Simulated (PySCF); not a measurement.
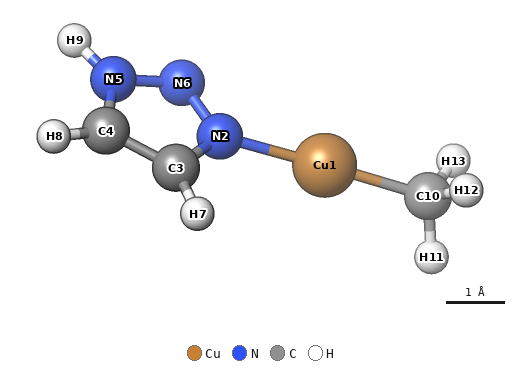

Fig. 1: The input geometry (ball-and-stick view, seen at a tilt; atoms are numbered from 1 in the order of the input). Sticks mark near contacts. Bond lengths as drawn: Cu–N 1.94 Å, C–C 1.37 Å, C–Cu 1.91 Å, C–H 1.09 to 1.11 Å, C–N 1.35 to 1.36 Å, H–N 1.01 Å and N–N 1.30 to 1.32 Å.

**Run report: C₃H₆CuN₃, excited-state calculation**

C₃H₆CuN₃ (Cu(tzH)Me), computed with TDDFT wB97X-D/def2-SVPD, vertical, gas phase, core orbitals frozen in the response (PySCF 2.14.0).

The geometry comes from this level: PBE0-D3(BJ)/def2-SVP. It belongs to a series of runs on one base structure; here: anion: Me.

### Output
```
coarse grid: 53176 points
cycle   1  E = -1921.9181743189  dE =  1.025e+00  |g| = 1.462e+00  |ddm| = 5.670e+00
cycle   2  E = -1921.6157994053  dE =  3.024e-01  |g| = 1.942e+00  |ddm| = 6.392e+00
cycle   3  E = -1922.1992211382  dE = -5.834e-01  |g| = 2.141e-01  |ddm| = 4.631e+00
cycle   4  E = -1922.2046769618  dE = -5.456e-03  |g| = 7.075e-02  |ddm| = 4.403e-01
cycle   5  E = -1922.2058601488  dE = -1.183e-03  |g| = 1.647e-02  |ddm| = 1.098e-01
cycle   6  E = -1922.2059211495  dE = -6.100e-05  |g| = 6.985e-03  |ddm| = 3.618e-02
cycle   7  E = -1922.2059373282  dE = -1.618e-05  |g| = 2.360e-03  |ddm| = 1.606e-02
cycle   8  E = -1922.2059398266  dE = -2.498e-06  |g| = 9.570e-04  |ddm| = 8.045e-03
final grid: 111872 points
cycle   9  E = -1922.2056067374  dE = -9.366e-07  |g| = 2.291e-03  |ddm| = 1.184e-02
cycle  10  E = -1922.2056047753  dE =  1.962e-06  |g| = 4.576e-03  |ddm| = 1.085e-02
cycle  11  E = -1922.2056075531  dE = -2.778e-06  |g| = 3.850e-04  |ddm| = 7.448e-03
cycle  12  E = -1922.2056075842  dE = -3.112e-08  |g| = 7.906e-05  |ddm| = 6.187e-04
cycle  13  E = -1922.2056075897  dE = -5.518e-09  |g| = 3.961e-05  |ddm| = 3.896e-04
cycle  14  E = -1922.2056075907  dE = -1.001e-09  |g| = 1.483e-05  |ddm| = 1.528e-04
cycle  15  E = -1922.2056075908  dE = -1.428e-10  |g| = 8.540e-06  |ddm| = 6.199e-05
```

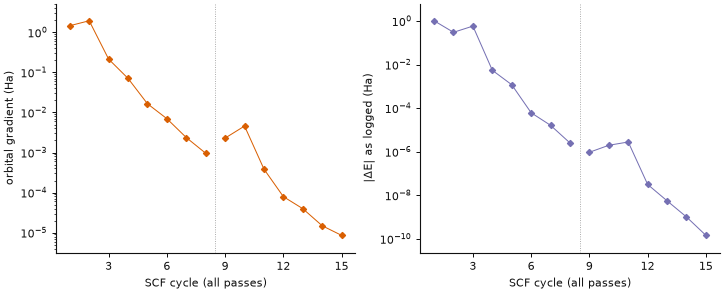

Fig. 2: Convergence of the self-consistent field: orbital gradient and size of the energy change against the SCF cycle. The dotted line marks the change from a coarse to the final integration grid. The first 8 cycles use a coarse grid, the final grid takes over at cycle 9, and the field converges after 15 cycles in all.

```
converged SCF energy = -1922.2056075908

Static polarisability (au): isotropic 84.846, principal 61.787 79.639 113.113

Singlet excitations
state   eV       nm        f      main configurations
  1   3.5823    346.1   0.00540   H->L 0.83
  2   4.6083    269.0   0.00856   H-4->L 0.49, H-1->L 0.34
  3   4.6238    268.1   0.00006   H-3->L 0.53, H-2->L 0.33
  4   4.6271    268.0   0.00006   H-2->L 0.52, H-3->L 0.33
  5   4.6511    266.6   0.02327   H-4->L 0.34, H-1->L 0.34, H->L+3 0.11
  6   5.1005    243.1   0.00239   H->L+2 0.78, H->L 0.11, H-5->L+2 0.08
  7   5.1272    241.8   0.12936   H->L+3 0.49, H-1->L 0.12, H->L+5 0.10
  8   5.2490    236.2   0.03800   H-5->L 0.54, H->L+4 0.30
  9   5.3568    231.5   0.11648   H->L+6 0.66, H->L+1 0.14, H-1->L 0.10
 10   5.3906    230.0   0.08697   H->L+4 0.60, H-5->L 0.25
 11   5.8007    213.7   0.00476   H-1->L+3 0.49, H-1->L+1 0.24
 12   5.9019    210.1   0.00796   H-2->L+3 0.39, H-2->L+1 0.21
 13   5.9472    208.5   0.00813   H-3->L+3 0.44, H-3->L+1 0.19
 14   5.9505    208.4   0.00650   H-4->L+3 0.49, H-4->L+1 0.22
 15   6.1000    203.3   0.00391   H->L+1 0.41, H->L+7 0.21, H->L+3 0.10

Triplet excitations (Tamm-Dancoff, eV): 3.5061 4.2130 4.5561 4.5608
Vertical ionisation energy (delta-SCF) = 7.2418 eV
```

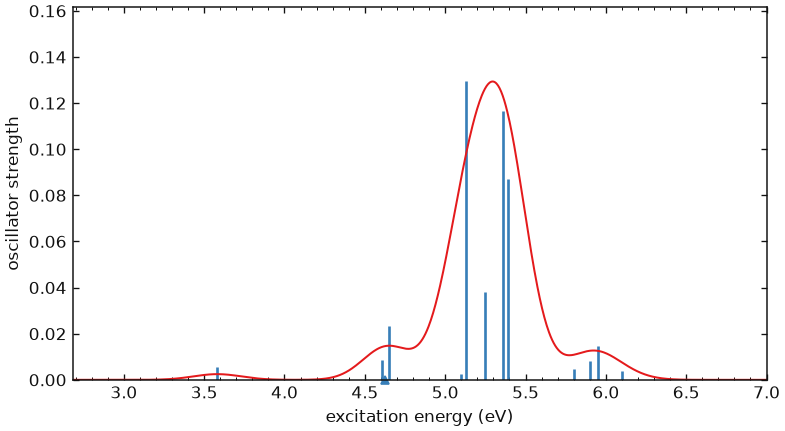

Fig. 3: Computed excitations as sticks (degenerate states added up, dark ones marked on the axis), with a Gaussian envelope of 0.35 eV full width at half maximum, scaled to the tallest. Of the 15 states the lowest lies at 3.58 eV (f = 0.005); the strongest line is at 5.13 eV, or 242 nm (f = 0.129).

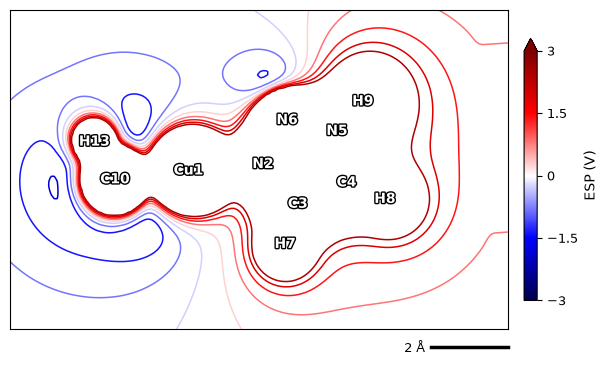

Fig. 4: Molecular electrostatic potential on the plane of atoms Cu1, C10 and H13. The plane passes through Cu, N, C and H nuclei.

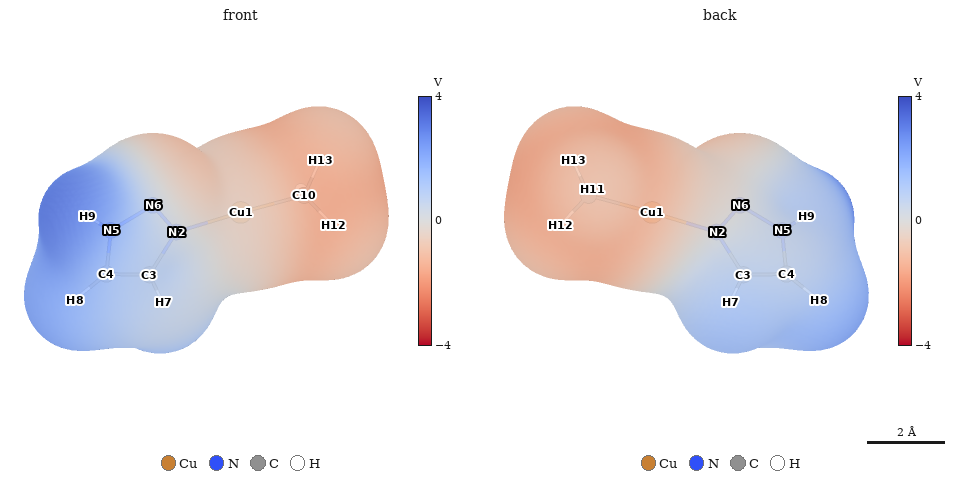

Fig. 5: The electrostatic potential painted on the density surface at 0.001 e/bohr³, seen at a tilt and from behind; the colour scale runs from red (negative) to blue (positive).

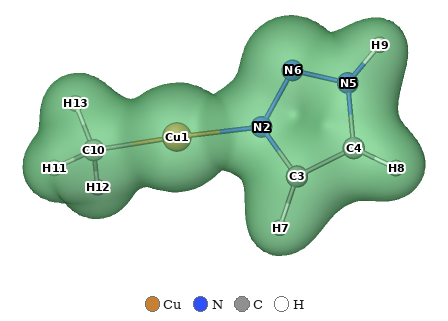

Fig. 6: Isosurface of the total electron density at 0.2 e/Å³ (green), seen at an oblique angle. At this value the surface is in one piece. On the grid the lowest density along these lines, outside the cores, is 2.9 e/Å³ (N–N, 1.30 Å), 2.1 e/Å³ (C–N, 1.35 Å), 2.2 e/Å³ (C–C, 1.37 Å) and 0.8 e/Å³ (C–Cu, 1.91 Å).

The run was set up as follows.

### Input
```
{"job": {"kind": "uv", "xc": "wB97X-D", "basis": "def2-SVPD", "ip": true, "nstates": 15}, "charge": 0, "multiplicity": 1}
Cu     0.039867     0.129862    -1.414549
N      0.075458     0.157344     0.520353
C     -0.358287    -0.835296     1.343008
C     -0.149132    -0.415019     2.633923
N      0.399920     0.811355     2.481489
N      0.532848     1.151208     1.215133
H     -0.779397    -1.759737     0.958248
H     -0.339706    -0.868200     3.602334
H      0.703242     1.462384     3.197601
C     -0.016418     0.041309    -3.319990
H     -1.049496    -0.030921    -3.705338
H      0.534018    -0.834059    -3.710076
H      0.437714     0.937661    -3.779936
```

The first line tells a small driver script what to run in PySCF; the rest is the geometry in Å.

Command:
```bash
OMP_NUM_THREADS=1 python <driver script> task.json out
```

### Key numbers

```csv
quantity,value
outcome,converged
total energy,−1922.205608 hartree
HOMO,−7.01 eV
LUMO,0.46 eV
dipole moment,10.10 D
mean polarisability,84.85 a.u.
vertical ionisation energy,7.24 eV
lowest singlet excitation,3.58 eV
hardware,"1 CPU thread, shared host"
wall time,1.7 min
peak memory,1.1 GiB
```

Hardware used: one thread of Intel Xeon Platinum 8488C. The machine was shared with other jobs.
